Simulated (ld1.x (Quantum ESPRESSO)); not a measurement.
**Sr: pseudopotential generation**

Strontium (Sr, Z = 38), core [Kr], reference valence 4d0.5 5s1.5 5p0, valence charge 2. Level asked for: PAW potential, PBEsol, fully relativistic, made with ld1.x (Quantum ESPRESSO) 7.5.

### Outcome

- outcome: ended with an error
- hardware: 1 CPU thread, shared host
- wall time: 0.85 s

### What went wrong

The generator stopped with the message “new_paw_hamiltonian: negative rho”. In words: the spherical valence density built from the smooth waves and the augmentation charge turned negative at some radius.

### Input
```
 &input
   title='Sr', zed=38., rel=2, dft='PBESOL', iswitch=3,
   config='[Kr] 4d0.5 5s1.5 5p0', rel_dist='average',
   nld=5, rlderiv=3.80, eminld=-2.0, emaxld=5.0, deld=0.02
 /
 &inputp
   pseudotype=3, lpaw=.true., tm=.true., lloc=-1, rcloc=2.45,
   nlcc=.true., new_core_ps=.true., rcore=2.70,
   which_augfun='PSQ', rmatch_augfun_nc=.true.,
   file_pseudopw='Sr.UPF', file_wfcaegen='ae.wfc', file_wfcncgen='nc.wfc', file_beta='beta', file_chi='chi', file_wfcusgen='us.wfc'
 /
6
5S  1  0   1.50   0.00  2.40  3.20  0.0
5S  1  0   0.00   1.05  2.40  3.20  0.0
5P  2  1   0.00   0.00  3.15  3.50  0.0
5P  2  1   0.00   0.75  3.15  3.50  0.0
4D  3  2   0.50   0.00  3.25  3.45  0.0
4D  3  2   0.00   1.00  3.25  3.45  0.0
 &test
   configts(1)='4d0.5 5s1.5 5p0'
 /
```

Run as:
```bash
ld1.x < Sr.in > Sr.out
```

### Log
```
     Program LD1 v.7.5
     --------------------------- All-electron run ----------------------------

     Sr
     dirac relativistic calculation

     atomic number is 38.00
     dft =PBESOL   lsd =0 sic =0 latt =0  beta=0.20 tr2=1.0E-14
     Exchange-correlation= PBESOL
                           (   1   4  10   8   0   0   0)
     mesh =1221 r(mesh) = 100.72700 a.u. xmin = -7.00 dx = 0.01250
     1 Ry =  13.60569312 eV, c = 137.03599908

     n l j   nl                  e(Ry)          e(Ha)          e(eV)
     Spin orbit split results
     1 0 0.5 1S 1( 2.00)     -1170.0509      -585.0254    -15919.3534
     2 0 0.5 2S 1( 2.00)      -158.3751       -79.1875     -2154.8026
     2 1 0.5 2P 1( 2.00)      -144.1561       -72.0781     -1961.3442
     2 1 1.5 2P 1( 4.00)      -139.1336       -69.5668     -1893.0090
     3 0 0.5 3S 1( 2.00)       -24.4396       -12.2198      -332.5180
     3 1 0.5 3P 1( 2.00)       -19.2777        -9.6389      -262.2870
     3 1 1.5 3P 1( 4.00)       -18.5072        -9.2536      -251.8027
     4 0 0.5 4S 1( 2.00)        -2.9592        -1.4796       -40.2620
     4 1 0.5 4P 1( 2.00)        -1.6934        -0.8467       -23.0401
     4 1 1.5 4P 1( 4.00)        -1.6082        -0.8041       -21.8812
     3 2 1.5 3D 1( 4.00)        -9.4390        -4.7195      -128.4246
     3 2 2.5 3D 1( 6.00)        -9.3045        -4.6523      -126.5943
     4 2 1.5 4D 1( 0.20)        -0.0780        -0.0390        -1.0617
     4 2 2.5 4D 1( 0.30)        -0.0750        -0.0375        -1.0203
     5 0 0.5 5S 1( 1.50)        -0.2482        -0.1241        -3.3769
     5 1 0.5 5P 1( 0.00)        -0.0918        -0.0459        -1.2486
     5 1 1.5 5P 1( 0.00)        -0.0875        -0.0437        -1.1898
     Averaged results
     1 0     1S 1( 2.00)     -1170.0509      -585.0254    -15919.3534
     2 0     2S 1( 2.00)      -158.3751       -79.1875     -2154.8026
     2 1     2P 1( 6.00)      -140.8078       -70.4039     -1915.7874
     3 0     3S 1( 2.00)       -24.4396       -12.2198      -332.5180
     3 1     3P 1( 6.00)       -18.7640        -9.3820      -255.2975
     4 0     4S 1( 2.00)        -2.9592        -1.4796       -40.2620
     4 1     4P 1( 6.00)        -1.6366        -0.8183       -22.2675
     3 2     3D 1(10.00)        -9.3583        -4.6792      -127.3264
     4 2     4D 1( 0.50)        -0.0762        -0.0381        -1.0369
     5 0     5S 1( 1.50)        -0.2482        -0.1241        -3.3769
     5 1     5P 1( 0.00)        -0.0889        -0.0444        -1.2094

     final scf error:  9.3E-15 reached in  38 iterations

     Etot =   -6355.676646 Ry,   -3177.838323 Ha,  -86473.386036 eV

     Ekin =    6546.372941 Ry,    3273.186470 Ha,   89067.941302 eV
     Encl =  -15343.083212 Ry,   -7671.541606 Ha, -208753.281743 eV
     Eh   =    2647.335456 Ry,    1323.667728 Ha,   36018.833806 eV
     Exc  =    -206.301831 Ry,    -103.150915 Ha,   -2806.879400 eV

     normalization and overlap integrals

     s(1S/1S) =  1.000000  <r> =   0.0392  <r2> =    0.0021  r(max) =   0.0257
     s(2S/2S) =  1.000000  <r> =   0.1723  <r2> =    0.0350  r(max) =   0.1459
     s(2P/2P) =  1.000000  <r> =   0.1475  <r2> =    0.0267  r(max) =   0.1136
     s(2P/2P) =  1.000000  <r> =   0.1517  <r2> =    0.0281  r(max) =   0.1165
     s(3S/3S) =  1.000000  <r> =   0.4923  <r2> =    0.2784  r(max) =   0.4382
     s(3P/3P) =  1.000000  <r> =   0.4916  <r2> =    0.2825  r(max) =   0.4274
     s(3P/3P) =  1.000000  <r> =   0.5021  <r2> =    0.2944  r(max) =   0.4328
     s(4S/4S) =  1.000000  <r> =   1.3589  <r2> =    2.1013  r(max) =   1.1911
     s(4P/4P) =  1.000000  <r> =   1.5497  <r2> =    2.7730  r(max) =   1.3164
     s(4P/4P) =  1.000000  <r> =   1.5845  <r2> =    2.8998  r(max) =   1.3330
     s(3D/3D) =  1.000000  <r> =   0.4963  <r2> =    0.3005  r(max) =   0.3772
     s(3D/3D) =  1.000000  <r> =   0.5000  <r2> =    0.3048  r(max) =   0.3772
     s(4D/4D) =  1.000000  <r> =   3.7352  <r2> =   18.3940  r(max) =   2.1704
     s(4D/4D) =  1.000000  <r> =   3.7958  <r2> =   18.9998  r(max) =   2.1977
     s(5S/5S) =  1.000000  <r> =   4.3971  <r2> =   22.0654  r(max) =   3.7151
     s(5P/5P) =  1.000000  <r> =   5.9815  <r2> =   41.3889  r(max) =   4.8911
     s(5P/5P) =  1.000000  <r> =   6.1012  <r2> =   43.0640  r(max) =   5.0149

     ------------------------ End of All-electron run ------------------------

     --------------------- Generating PAW atomic setup --------------------

      Generating local potential from pseudized AE potential:
      Matching radius rcloc =   2.4500

      Local pseudo, rcloc= 2.429 Estimated cut-off energy=     4.22 Ry

      Computing core charge for nlcc:

       r > 2.72 : true rho core
      Core charge pseudized with two Bessel functions
      Integrated core pseudo-charge :   6.14

     Fully relativistic calculation: |psi|^2

     Wfc 5S LC norm =  0.99998149 SC norm =  0.00001723 missing  0.00000128
     Speed at rcutus      0.335 a.u.,  v/c =  0.002441,  (v/c)^2 =  0.00000596

     Wfc 5P LC norm =  0.99999018 SC norm =  0.00000963 missing  0.00000019
     Speed at rcutus      0.255 a.u.,  v/c =  0.001861,  (v/c)^2 =  0.00000346

     Wfc 5P LC norm =  0.99999050 SC norm =  0.00000760 missing  0.00000190
     Speed at rcutus      0.247 a.u.,  v/c =  0.001802,  (v/c)^2 =  0.00000325

     Wfc 4D LC norm =  0.99996772 SC norm =  0.00003220 missing  0.00000008
     Speed at rcutus      0.319 a.u.,  v/c =  0.002331,  (v/c)^2 =  0.00000543

     Wfc 4D LC norm =  0.99996867 SC norm =  0.00002908 missing  0.00000226
     Speed at rcutus      0.320 a.u.,  v/c =  0.002337,  (v/c)^2 =  0.00000546
      Wfc-us  5S rcutus= 3.198  Estimated cut-off energy=    11.82 Ry
      Wfc-us  5S rcutus= 3.198  Estimated cut-off energy=     6.19 Ry
      Wfc-us  5P rcutus= 3.534  Estimated cut-off energy=     5.56 Ry
      Wfc-us  5P rcutus= 3.534  Estimated cut-off energy=    13.45 Ry
      Wfc-us  5P rcutus= 3.534  Estimated cut-off energy=     6.71 Ry
      Wfc-us  5P rcutus= 3.534  Estimated cut-off energy=     6.63 Ry
      Wfc-us  4D rcutus= 3.447  Estimated cut-off energy=     9.51 Ry
      Wfc-us  4D rcutus= 3.447  Estimated cut-off energy=     9.50 Ry
      Wfc-us  4D rcutus= 3.447  Estimated cut-off energy=    18.15 Ry
      Wfc-us  4D rcutus= 3.447  Estimated cut-off energy=    18.12 Ry

     Required augmentation: PSQ   radius:    3.500000

     Q pseudized with Bessel functions
     Expected ecutrho=      48.8995 due to l1=  0   l2=  1

     Estimated PAW energy = -206.652686 Ryd

     The PAW screened D coefficients
     1.89976    -0.67512     0.00000     0.00000     0.00000     0.00000
     0.00000     0.00000     0.00000     0.00000
    -0.67512     0.47887     0.00000     0.00000     0.00000     0.00000
     0.00000     0.00000     0.00000     0.00000
     0.00000     0.00000     0.04812     0.00000     0.10648     0.00000
     0.00000     0.00000     0.00000     0.00000
     0.00000     0.00000     0.00000     0.23145     0.00000    -0.29840
     0.00000     0.00000     0.00000     0.00000
     0.00000     0.00000     0.10648     0.00000     0.22668     0.00000
     0.00000     0.00000     0.00000     0.00000
     0.00000     0.00000     0.00000    -0.29840     0.00000     0.21621
     0.00000     0.00000     0.00000     0.00000
     0.00000     0.00000     0.00000     0.00000     0.00000     0.00000
    -0.08778     0.00000     0.03148     0.00000
     0.00000     0.00000     0.00000     0.00000     0.00000     0.00000
     0.00000    -0.08337     0.00000     0.03177
     0.00000     0.00000     0.00000     0.00000     0.00000     0.00000
     0.03148     0.00000    -0.70318     0.00000
     0.00000     0.00000     0.00000     0.00000     0.00000     0.00000
     0.00000     0.03177     0.00000    -0.67305

     The PAW descreened D coefficients (US)
    -1.72354     0.27131     0.00000     0.00000     0.00000     0.00000
     0.00000     0.00000     0.00000     0.00000
     0.27131     0.59768     0.00000     0.00000     0.00000     0.00000
     0.00000     0.00000     0.00000     0.00000
     0.00000     0.00000     0.17849     0.00000     0.27034     0.00000
     0.00000     0.00000     0.00000     0.00000
     0.00000     0.00000     0.00000    -2.18129     0.00000     0.20388
     0.00000     0.00000     0.00000     0.00000
     0.00000     0.00000     0.27034     0.00000     0.40459     0.00000
     0.00000     0.00000     0.00000     0.00000
     0.00000     0.00000     0.00000     0.20388     0.00000     0.43042
     0.00000     0.00000     0.00000     0.00000
     0.00000     0.00000     0.00000     0.00000     0.00000     0.00000
     0.63509     0.00000     0.15278     0.00000
     0.00000     0.00000     0.00000     0.00000     0.00000     0.00000
     0.00000     0.61056     0.00000     0.16992
     0.00000     0.00000     0.00000     0.00000     0.00000     0.00000
     0.15278     0.00000    -2.33741     0.00000
     0.00000     0.00000     0.00000     0.00000     0.00000     0.00000
     0.00000     0.16992     0.00000    -2.25087

     ------------------- End of pseudopotential generation -------------------

     --------------------------- All-electron run ----------------------------

     Sr
     dirac relativistic calculation

     atomic number is 38.00
     dft = SLA  PW   PSX  PSC   lsd =0 sic =0 latt =0  beta=0.20 tr2=1.0E-14
     Exchange-correlation=  SLA  PW   PSX  PSC
                           (   1   4  10   8   0   0   0)
     mesh =1221 r(mesh) = 100.72700 a.u. xmin = -7.00 dx = 0.01250
     1 Ry =  13.60569312 eV, c = 137.03599908

     n l j   nl                  e(Ry)          e(Ha)          e(eV)
     Spin orbit split results
     1 0 0.5 1S 1( 2.00)     -1170.0509      -585.0254    -15919.3534
     2 0 0.5 2S 1( 2.00)      -158.3751       -79.1875     -2154.8026
     2 1 0.5 2P 1( 2.00)      -144.1561       -72.0781     -1961.3442
     2 1 1.5 2P 1( 4.00)      -139.1336       -69.5668     -1893.0090
     3 0 0.5 3S 1( 2.00)       -24.4396       -12.2198      -332.5180
     3 1 0.5 3P 1( 2.00)       -19.2777        -9.6389      -262.2870
     3 1 1.5 3P 1( 4.00)       -18.5072        -9.2536      -251.8027
     4 0 0.5 4S 1( 2.00)        -2.9592        -1.4796       -40.2620
     4 1 0.5 4P 1( 2.00)        -1.6934        -0.8467       -23.0401
     4 1 1.5 4P 1( 4.00)        -1.6082        -0.8041       -21.8812
     3 2 1.5 3D 1( 4.00)        -9.4390        -4.7195      -128.4246
     3 2 2.5 3D 1( 6.00)        -9.3045        -4.6523      -126.5943
     4 2 1.5 4D 1( 0.20)        -0.0780        -0.0390        -1.0617
     4 2 2.5 4D 1( 0.30)        -0.0750        -0.0375        -1.0203
     5 0 0.5 5S 1( 1.50)        -0.2482        -0.1241        -3.3769
     5 1 0.5 5P 1( 0.00)        -0.0918        -0.0459        -1.2486
     5 1 1.5 5P 1( 0.00)        -0.0875        -0.0437        -1.1898
     Averaged results
     1 0     1S 1( 2.00)     -1170.0509      -585.0254    -15919.3534
     2 0     2S 1( 2.00)      -158.3751       -79.1875     -2154.8026
     2 1     2P 1( 6.00)      -140.8078       -70.4039     -1915.7874
     3 0     3S 1( 2.00)       -24.4396       -12.2198      -332.5180
     3 1     3P 1( 6.00)       -18.7640        -9.3820      -255.2975
     4 0     4S 1( 2.00)        -2.9592        -1.4796       -40.2620
     4 1     4P 1( 6.00)        -1.6366        -0.8183       -22.2675
     3 2     3D 1(10.00)        -9.3583        -4.6792      -127.3264
     4 2     4D 1( 0.50)        -0.0762        -0.0381        -1.0369
     5 0     5S 1( 1.50)        -0.2482        -0.1241        -3.3769
     5 1     5P 1( 0.00)        -0.0889        -0.0444        -1.2094

     final scf error:  9.3E-15 reached in  38 iterations

     Etot =   -6355.676646 Ry,   -3177.838323 Ha,  -86473.386036 eV

     Ekin =    6546.372941 Ry,    3273.186470 Ha,   89067.941302 eV
     Encl =  -15343.083212 Ry,   -7671.541606 Ha, -208753.281743 eV
     Eh   =    2647.335456 Ry,    1323.667728 Ha,   36018.833806 eV
     Exc  =    -206.301831 Ry,    -103.150915 Ha,   -2806.879400 eV

     normalization and overlap integrals

     s(1S/1S) =  1.000000  <r> =   0.0392  <r2> =    0.0021  r(max) =   0.0257
     s(2S/2S) =  1.000000  <r> =   0.1723  <r2> =    0.0350  r(max) =   0.1459
     s(2P/2P) =  1.000000  <r> =   0.1475  <r2> =    0.0267  r(max) =   0.1136
     s(2P/2P) =  1.000000  <r> =   0.1517  <r2> =    0.0281  r(max) =   0.1165
     s(3S/3S) =  1.000000  <r> =   0.4923  <r2> =    0.2784  r(max) =   0.4382
     s(3P/3P) =  1.000000  <r> =   0.4916  <r2> =    0.2825  r(max) =   0.4274
     s(3P/3P) =  1.000000  <r> =   0.5021  <r2> =    0.2944  r(max) =   0.4328
     s(4S/4S) =  1.000000  <r> =   1.3589  <r2> =    2.1013  r(max) =   1.1911
     s(4P/4P) =  1.000000  <r> =   1.5497  <r2> =    2.7730  r(max) =   1.3164
     s(4P/4P) =  1.000000  <r> =   1.5845  <r2> =    2.8998  r(max) =   1.3330
     s(3D/3D) =  1.000000  <r> =   0.4963  <r2> =    0.3005  r(max) =   0.3772
     s(3D/3D) =  1.000000  <r> =   0.5000  <r2> =    0.3048  r(max) =   0.3772
     s(4D/4D) =  1.000000  <r> =   3.7352  <r2> =   18.3940  r(max) =   2.1704
     s(4D/4D) =  1.000000  <r> =   3.7958  <r2> =   18.9998  r(max) =   2.1977
     s(5S/5S) =  1.000000  <r> =   4.3971  <r2> =   22.0654  r(max) =   3.7151
     s(5P/5P) =  1.000000  <r> =   5.9815  <r2> =   41.3889  r(max) =   4.8911
     s(5P/5P) =  1.000000  <r> =   6.1012  <r2> =   43.0640  r(max) =   5.0149

     ------------------------ End of All-electron run ------------------------

     Computing logarithmic derivative in   3.78552

       Warning: n=1, l=0 expected 0 nodes, found 1
       Setting wfc to zero for this iteration
       (This warning will only be printed once per wavefunction)

       Zero norm: self consistency problem; state:  3 (l=  0, j=0.5)
       Zero norm: self consistency problem; state:  3 (l=  0, j=0.5)

       Warning: n=3, l=2 expected 0 nodes, found 1
       Setting wfc to zero for this iteration
       (This warning will only be printed once per wavefunction)

       Zero norm: self consistency problem; state:  1 (l=  2, j=1.5)
       Zero norm: self consistency problem; state:  2 (l=  2, j=2.5)
       Zero norm: self consistency problem; state:  3 (l=  0, j=0.5)
       Zero norm: self consistency problem; state:  1 (l=  2, j=1.5)
       Zero norm: self consistency problem; state:  2 (l=  2, j=2.5)
       Zero norm: self consistency problem; state:  3 (l=  0, j=0.5)
       Zero norm: self consistency problem; state:  1 (l=  2, j=1.5)
       Zero norm: self consistency problem; state:  2 (l=  2, j=2.5)

 %%%%%%%%%%%%%%%%%%%%%%%%%%%%%%%%%%%%%%%%%%%%%%%%%%%%%%%%%%%%%%%%%%%%%%%%%%%%%%
     Error in routine new_paw_hamiltonian (1):
     negative rho
 %%%%%%%%%%%%%%%%%%%%%%%%%%%%%%%%%%%%%%%%%%%%%%%%%%%%%%%%%%%%%%%%%%%%%%%%%%%%%%

     stopping ...
```

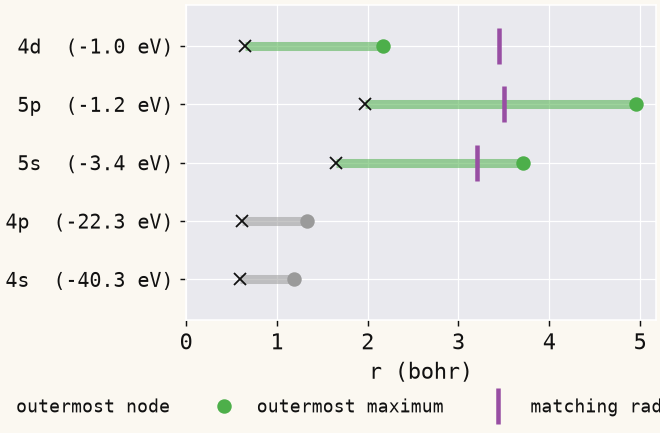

Fig. 1: Outer shells of the all-electron reference atom: each bar runs from the outermost node (or the nucleus) to the outermost maximum of u(r); the tick is the radius chosen for the pseudo-wave. Shells without a tick have no pseudo-wave of their own. Levels, nodes and maxima are from ld1.x, scalar-relativistic.

- Radii against the shells: 5s: 3.20 bohr, between node and maximum; 5p: 3.50 bohr, between node and maximum; 4d: 3.45 bohr, outside the maximum.
